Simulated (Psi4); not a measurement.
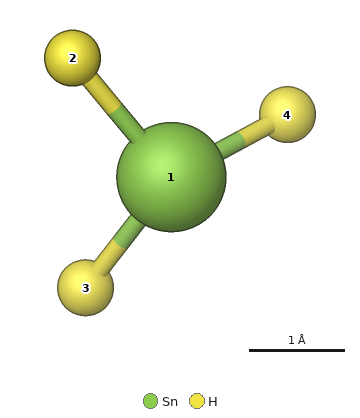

The structure as given in the input (ball-and-stick view, seen at a tilt; atoms are numbered from 1 in the order of the input). Sticks mark near contacts. Bond lengths as drawn: H–Sn 1.71 Å.

**Polarizability calculation of SnH$_{3}$**

System: SnH$_{3}$, multiplicity 2, SMILES [SnH3].
Method: HF/STO-3G, UHF, DKH3 (Psi4 1.11).

The geometry comes from this level: PBE0-D4/def2-TZVP.

### The input (job.py)
```python
import psi4

psi4.set_memory(1600000000)
psi4.set_num_threads(1)
psi4.set_output_file('h3sn.out', False)

with open('h3sn.xyz') as f:
    atoms = ''.join(f.readlines()[2:])
molecule = psi4.geometry('0 2\n' + atoms + '')

psi4.set_options({
    'reference': 'uhf',
    'scf_type': 'pk',
    'print': 2,
    'level_shift': 1.0,
    'basis_guess': True,
    'maxiter': 60,
    'relativistic': 'dkh',
    'dkh_order': 3,
})

energy_value = psi4.properties('hf/STO-3G', properties=['dipole_polarizabilities'], molecule=molecule)
print('E =', round(energy_value, 9))
```

### File h3sn.xyz
```
4
H3Sn
Sn     0.280200    -0.211600    -0.271700
H      1.055200     0.011000     1.241700
H     -1.125000    -1.172200    -0.064000
H     -0.154900     1.312500    -0.926300
```

Hardware: 1 thread of Intel Xeon @ 2.90GHz (Ice Lake), 192 GiB of memory available, shared host.

Command:
```bash
python job.py
```

### Output
```
Psi4 1.11 release

  //>>>>>>>>>>>>>>>>>>>>>>>>>>>>>>>>>>>//
  //       Guess SCF, 3-21G Basis      //
  //<<<<<<<<<<<<<<<<<<<<<<<<<<<<<<<<<<<//

   => Loading Basis Set <=

    Name: 3-21G
    Role: ORBITAL
    Keyword: BASIS

         ---------------------------------------------------------
                           SCF Castup computation
         ---------------------------------------------------------
                                   SCF
                              UHF Reference
                        1 Threads,   1525 MiB Core
         ---------------------------------------------------------

  ==> Geometry <==

    Molecular point group: c1
    Full point group: C1

    Geometry (in Angstrom), charge = 0, multiplicity = 2:

       Center              X                  Y                   Z               Mass
    ------------   -----------------  -----------------  -----------------  -----------------
         SN           0.008734025595    -0.006444961532    -0.008743863979   119.902201630000
         H            0.783734025595     0.216155038468     1.504656136021     1.007825032230
         H           -1.396465974405    -0.967044961532     0.198956136021     1.007825032230
         H           -0.426365974405     1.517655038468    -0.663343863979     1.007825032230

  Running in c1 symmetry.

  Rotational constants: A =      3.43553  B =      3.43536  C =      2.12854 [cm^-1]
  Rotational constants: A = 102994.45594  B = 102989.53702  C =  63812.04097 [MHz]
  Nuclear repulsion =   46.855142828961988

  Charge       = 0
  Multiplicity = 2
  Electrons    = 53
  Nalpha       = 27
  Nbeta        = 26

  ==> Algorithm <==

  SCF Algorithm Type is PK.
  DIIS enabled.
  MOM disabled.
  Fractional occupation disabled.
  Guess Type is SAD.
  Energy threshold   = 1.00e-06
  Density threshold  = 1.00e-06
  Integral threshold = 1.00e-12

  ==> Primary Basis <==

  -AO BASIS SET INFORMATION:
    Name                   = 3-21G
    Blend                  = 3-21G
    Total number of shells = 19
    Number of primitives   = 42
    Number of AO           = 39
    Number of SO           = 39
    Maximum AM             = 2
    Spherical Harmonics    = FALSE

  -Contraction Scheme:
    Atom   Type   All Primitives // Shells:
   ------ ------ --------------------------
       1    SN     15s 12p 6d // 6s 5p 2d
       2     H     3s // 2s
       3     H     3s // 2s
       4     H     3s // 2s

   => Loading Basis Set <=

    Name: (3-21G AUX)
    Role: DECON
    Keyword: BASIS_RELATIVISTIC

  ==> Integral Setup <==

  Using in-core PK algorithm.
   Calculation information:
      Number of atoms:                   4
      Number of AO shells:              19
      Number of primitives:             42
      Number of atomic orbitals:        39
      Number of basis functions:        39

      Integral cutoff                 1.00e-12
      Number of threads:                 1

  Performing in-core PK
  Using 609180 doubles for integral storage.
  We computed 18145 shell quartets total.
  Whereas there are 18145 unique shell quartets.

  ==> DiskJK: Disk-Based J/K Matrices <==

    J tasked:                  Yes
    K tasked:                  Yes
    wK tasked:                  No
    Memory [MiB]:             1144
    Schwarz Cutoff:          1E-12

    Computing 3-order Douglas-Kroll-Hess integrals.
    Adding Douglas-Kroll-Hess corrections to the potential integrals.
  Minimum eigenvalue in the overlap matrix is 1.2679053890E-03.
  Reciprocal condition number of the overlap matrix is 3.0110502295E-04.
    Using symmetric orthogonalization.

  ==> Pre-Iterations <==

  SCF Guess: Superposition of Atomic Densities via on-the-fly atomic UHF (no occupation information).

   -------------------------
    Irrep   Nso     Nmo
   -------------------------
     A         39      39
   -------------------------
    Total      39      39
   -------------------------

  ==> Iterations <==

                        Total Energy        Delta E     RMS |[F,P]|

   @UHF iter SAD: -6095.25581515545036   -6.09526e+03   0.00000e+00
   @UHF iter   1: -6099.54045102195414   -4.28464e+00   1.66551e-02 DIIS/ADIIS/SHIFT
   @UHF iter   2: -6099.74745517906740   -2.07004e-01   6.19302e-03 DIIS/ADIIS
   @UHF iter   3: -6099.81482488917936   -6.73697e-02   7.84888e-04 DIIS/ADIIS
   @UHF iter   4: -6099.81566029040550   -8.35401e-04   1.61320e-04 DIIS/ADIIS
   @UHF iter   5: -6099.81573978309916   -7.94927e-05   3.84619e-05 DIIS
   @UHF iter   6: -6099.81574563577578   -5.85268e-06   1.36810e-05 DIIS
   @UHF iter   7: -6099.81574652003019   -8.84254e-07   7.02615e-06 DIIS
   @UHF iter   8: -6099.81574684820134   -3.28171e-07   2.23891e-06 DIIS
   @UHF iter   9: -6099.81574687968350   -3.14822e-08   4.06524e-07 DIIS
  Energy and wave function converged.

  ==> Post-Iterations <==

   @Spin Contamination Metric:   2.136070522E-03
   @S^2 Expected:                7.500000000E-01
   @S^2 Observed:                7.521360705E-01
   @S   Expected:                5.000000000E-01
   @S   Observed:                5.000000000E-01

    Orbital Energies [Eh]
    ---------------------

    Alpha Occupied:

       1A   -1057.315544     2A   -163.992738     3A   -148.852705
       4A   -148.851450     5A   -148.851450     6A    -33.159567
       7A    -27.640328     8A    -27.637465     9A    -27.637465
      10A    -19.130101    11A    -19.129601    12A    -19.129601
      13A    -19.128177    14A    -19.128177    15A     -5.827334
      16A     -4.019474    17A     -4.014685    18A     -4.014685
      19A     -1.383946    20A     -1.383945    21A     -1.382884
      22A     -1.379351    23A     -1.379351    24A     -0.673695
      25A     -0.446411    26A     -0.446407    27A     -0.307379

    Alpha Virtual:

      28A      0.146129    29A      0.146131    30A      0.194843
      31A      0.280716    32A      0.357318    33A      0.361232
      34A      0.361234    35A      1.310564    36A      1.319335
      37A      1.319339    38A      2.767401    39A    174.493970

    Beta Occupied:

       1A   -1057.314399     2A   -163.991721     3A   -148.850942
       4A   -148.850942     5A   -148.850460     6A    -33.157556
       7A    -27.636531     8A    -27.636531     9A    -27.636152
      10A    -19.128479    11A    -19.128378    12A    -19.128378
      13A    -19.127758    14A    -19.127758    15A     -5.821013
      16A     -4.012291    17A     -4.012290    18A     -4.008741
      19A     -1.379548    20A     -1.379547    21A     -1.374964
      22A     -1.374285    23A     -1.374285    24A     -0.627843
      25A     -0.433455    26A     -0.433451

    Beta Virtual:

      27A      0.016257    28A      0.170087    29A      0.170089
      30A      0.210537    31A      0.297557    32A      0.377247
      33A      0.377249    34A      0.405686    35A      1.316410
      36A      1.324582    37A      1.324586    38A      2.779483
      39A    174.495769

    Final Occupation by Irrep:
              A
    DOCC [    26 ]
    SOCC [     1 ]
    NA   [    27 ]
    NB   [    26 ]

  @UHF Final Energy: -6099.81574687968350

   => Energetics <=

    Nuclear Repulsion Energy =             46.8551428289619878
    One-Electron Energy =               -8481.3001557236420922
    Two-Electron Energy =                2334.6292660149974836
    Total Energy =                      -6099.8157468796835019

  UHF NO Occupations:
  HONO-2 :   25  A 1.9997421
  HONO-1 :   26  A 1.9994508
  HONO-0 :   27  A 1.0000000
  LUNO+0 :   28  A 0.0005492
  LUNO+1 :   29  A 0.0002579
  LUNO+2 :   30  A 0.0002578
  LUNO+3 :   31  A 0.0000017

Computation Completed

  //>>>>>>>>>>>>>>>>>>>>>>>>>>>>>>>>>>>//
  //                 HF                //
  //<<<<<<<<<<<<<<<<<<<<<<<<<<<<<<<<<<<//

   => Loading Basis Set <=

    Name: STO-3G
    Role: ORBITAL
    Keyword: BASIS

         ---------------------------------------------------------
                                   SCF
                              UHF Reference
                        1 Threads,   1525 MiB Core
         ---------------------------------------------------------

  ==> Geometry <==

    Molecular point group: c1
    Full point group: C1

    Geometry (in Angstrom), charge = 0, multiplicity = 2:

       Center              X                  Y                   Z               Mass
    ------------   -----------------  -----------------  -----------------  -----------------
         SN           0.008734025595    -0.006444961532    -0.008743863979   119.902201630000
         H            0.783734025595     0.216155038468     1.504656136021     1.007825032230
         H           -1.396465974405    -0.967044961532     0.198956136021     1.007825032230
         H           -0.426365974405     1.517655038468    -0.663343863979     1.007825032230

  Running in c1 symmetry.

  Rotational constants: A =      3.43553  B =      3.43536  C =      2.12854 [cm^-1]
  Rotational constants: A = 102994.45594  B = 102989.53702  C =  63812.04097 [MHz]
  Nuclear repulsion =   46.855142828961988

  Charge       = 0
  Multiplicity = 2
  Electrons    = 53
  Nalpha       = 27
  Nbeta        = 26

  ==> Algorithm <==

  SCF Algorithm Type is PK.
  DIIS enabled.
  MOM disabled.
  Fractional occupation disabled.
  Guess Type is SAD.
  Energy threshold   = 1.00e-06
  Density threshold  = 1.00e-06
  Integral threshold = 1.00e-12

  ==> Primary Basis <==

  -AO BASIS SET INFORMATION:
    Name                   = STO-3G
    Blend                  = STO-3G
    Total number of shells = 14
    Number of primitives   = 42
    Number of AO           = 32
    Number of SO           = 30
    Maximum AM             = 2
    Spherical Harmonics    = TRUE

  -Contraction Scheme:
    Atom   Type   All Primitives // Shells:
   ------ ------ --------------------------
       1    SN     15s 12p 6d // 5s 4p 2d
       2     H     3s // 1s
       3     H     3s // 1s
       4     H     3s // 1s

   => Loading Basis Set <=

    Name: (STO-3G AUX)
    Role: DECON
    Keyword: BASIS_RELATIVISTIC

  Computing basis projection from 3-21G to STO-3G

  ==> Integral Setup <==

  Using in-core PK algorithm.
   Calculation information:
      Number of atoms:                   4
      Number of AO shells:              14
      Number of primitives:             42
      Number of atomic orbitals:        32
      Number of basis functions:        30

      Integral cutoff                 1.00e-12
      Number of threads:                 1

  Performing in-core PK
  Using 216690 doubles for integral storage.
  We computed 5565 shell quartets total.
  Whereas there are 5565 unique shell quartets.

  ==> DiskJK: Disk-Based J/K Matrices <==

    J tasked:                  Yes
    K tasked:                  Yes
    wK tasked:                  No
    Memory [MiB]:             1144
    Schwarz Cutoff:          1E-12

    Computing 3-order Douglas-Kroll-Hess integrals.
    Adding Douglas-Kroll-Hess corrections to the potential integrals.
  Minimum eigenvalue in the overlap matrix is 3.1812094924E-01.
  Reciprocal condition number of the overlap matrix is 1.7323674231E-01.
    Using symmetric orthogonalization.

  ==> Pre-Iterations <==

  SCF Guess: Orbitals guess was supplied from a previous computation.

   -------------------------
    Irrep   Nso     Nmo
   -------------------------
     A         30      30
   -------------------------
    Total      30      30
   -------------------------

  ==> Iterations <==

                        Total Energy        Delta E     RMS |[F,P]|

   @UHF iter   0: -6067.91027843497523   -6.06791e+03   1.30085e-02 SHIFT
   @UHF iter   1: -6067.92182809780388   -1.15497e-02   5.93534e-04 DIIS/ADIIS
   @UHF iter   2: -6067.92217304598762   -3.44948e-04   1.78590e-04 DIIS/ADIIS
   @UHF iter   3: -6067.92223501620265   -6.19702e-05   9.15891e-05 DIIS
   @UHF iter   4: -6067.92225968691218   -2.46707e-05   4.68168e-05 DIIS
   @UHF iter   5: -6067.92226788882363   -8.20191e-06   3.82154e-06 DIIS
   @UHF iter   6: -6067.92226791944813   -3.06245e-08   5.35988e-07 DIIS
  Energy and wave function converged.

  ==> Post-Iterations <==

   @Spin Contamination Metric:   3.454022567E-03
   @S^2 Expected:                7.500000000E-01
   @S^2 Observed:                7.534540226E-01
   @S   Expected:                5.000000000E-01
   @S   Observed:                5.000000000E-01

    Orbital Energies [Eh]
    ---------------------

    Alpha Occupied:

       1A   -1052.556754     2A   -164.653557     3A   -148.516231
       4A   -148.515341     5A   -148.515341     6A    -32.805466
       7A    -27.420506     8A    -27.418322     9A    -27.418322
      10A    -18.299232    11A    -18.298936    12A    -18.298936
      13A    -18.297571    14A    -18.297571    15A     -5.134725
      16A     -3.610494    17A     -3.604006    18A     -3.604006
      19A     -0.858400    20A     -0.858398    21A     -0.855264
      22A     -0.851896    23A     -0.851896    24A     -0.559764
      25A     -0.367712    26A     -0.367708    27A     -0.212197

    Alpha Virtual:

      28A      0.458289    29A      0.458298    30A      0.460908

    Beta Occupied:

       1A   -1052.555930     2A   -164.652861     3A   -148.515022
       4A   -148.515022     5A   -148.514663     6A    -32.803836
       7A    -27.417633     8A    -27.417633     9A    -27.416979
      10A    -18.297936    11A    -18.297936    12A    -18.297866
      13A    -18.297303    14A    -18.297303    15A     -5.129240
      16A     -3.601468    17A     -3.601468    18A     -3.598186
      19A     -0.856668    20A     -0.856667    21A     -0.849948
      22A     -0.848672    23A     -0.848672    24A     -0.515002
      25A     -0.359209    26A     -0.359205

    Beta Virtual:

      27A      0.184895    28A      0.473817    29A      0.495189
      30A      0.495198

    Final Occupation by Irrep:
              A
    DOCC [    26 ]
    SOCC [     1 ]
    NA   [    27 ]
    NB   [    26 ]

  @UHF Final Energy: -6067.92226791944813

   => Energetics <=

    Nuclear Repulsion Energy =             46.8551428289619878
    One-Electron Energy =               -8447.7839246361727419
    Two-Electron Energy =                2333.0065138877639583
    Total Energy =                      -6067.9222679194481316

  UHF NO Occupations:
  HONO-2 :   25  A 1.9993597
  HONO-1 :   26  A 1.9993597
  HONO-0 :   27  A 1.0000000
  LUNO+0 :   28  A 0.0006403
  LUNO+1 :   29  A 0.0006403
  LUNO+2 :   30  A 0.0004469

Computation Completed

Properties will be evaluated at   0.000000,   0.000000,   0.000000 [a0]

Properties computed using the HF density matrix

 Multipole Moments:

 ------------------------------------------------------------------------------------
     Multipole            Electronic (a.u.)      Nuclear  (a.u.)        Total (a.u.)
 ------------------------------------------------------------------------------------

 L = 1.  Multiply by 2.5417464519 to convert [e a0] to [Debye]
 Dipole X            :          1.3580875           -1.1383647            0.2197228
 Dipole Y            :         -1.0021529            0.8400155           -0.1621375
 Dipole Z            :         -1.3596229            1.1396470           -0.2199759
 Magnitude           :                                                    0.3506509

 ------------------------------------------------------------------------------------

         ---------------------------------------------------------
                       CPSCF Linear Response Solver
         ---------------------------------------------------------

   ==> Requested Responses <==

    Dipole polarizabilities

   ==> Coupled-Perturbed UHF Solver <==

    Maxiter             =         100
    Convergence         =   1.000E-06
    Number of equations =           6
   -----------------------------------------------------
     Iter   Residual RMS      Max RMS  Remain  Time [s]
   -----------------------------------------------------
    Guess      1.880e+00    1.885e+00       3         0
        1      1.766e-01    1.834e-01       3         0
        2      5.150e-02    5.391e-02       3         0
        3      2.448e-02    2.594e-02       3         0
        4      7.950e-03    8.368e-03       3         0
        5      1.909e-03    1.948e-03       3         0
        6      5.377e-04    5.625e-04       3         0
        7      3.151e-04    3.230e-04       3         0
        8      1.706e-04    1.819e-04       3         0
        9      1.376e-05    1.456e-05       3         0
       10      1.801e-06    1.860e-06       3         0
       11      2.848e-07    3.018e-07       0         1
   -----------------------------------------------------

    Solver has converged.

   ==> Response Properties <==

    => Dipole polarizabilities <=

              X          Y          Z
    ----- ---------- ---------- ----------
      X     12.72331    1.94837    2.64391
      Y      1.94837   13.92706   -1.95118
      Z      2.64391   -1.95118   12.71788

	total time  =          2 seconds =       0.03 minutes
```

### Standard output
```
E = -6067.922267919
```

### Key numbers

| quantity | value |
| --- | --- |
| outcome | converged |
| total energy | −6067.922268 hartree |
| basis functions | 30 |
| ⟨S²⟩ | 0.753 |
| dipole moment | 0.89 D |
| wall time | 3.9 s |
| peak memory | 0.19 GiB |

### Remarks

Settings chosen away from the usual ones: print set to 2; level_shift set to 1.0; basis_guess set to true.
